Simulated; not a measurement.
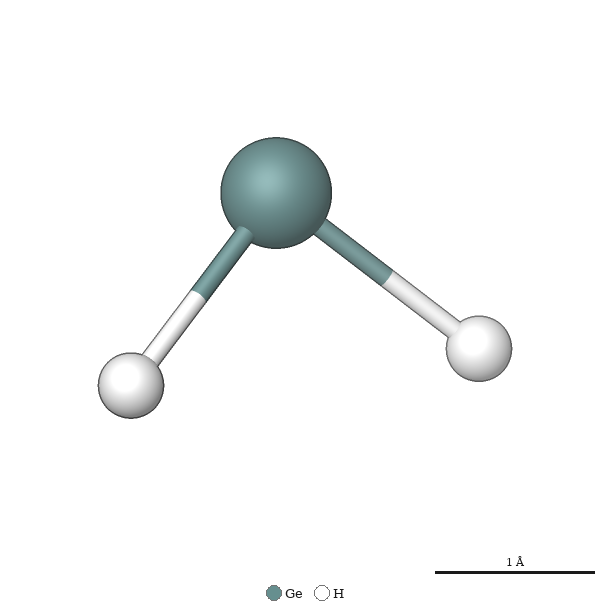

The picture comes from a calculation with the program.

The picture shows a molecular structure as a ball-and-stick model.

Geometry: atoms displaced at random (about 0.06 Å) from a stationary point of PBE0-D4.

Identify the structure.

The molecule is GeH₂. SMILES: `[GeH2]`. Coordination: 1 Ge bent.

Cost: the PBE-D4/def2-TZVPP run behind this (3 atoms in its input) took 0.7 s (wall time) on 2 threads (processor not recorded). The program was a development build.
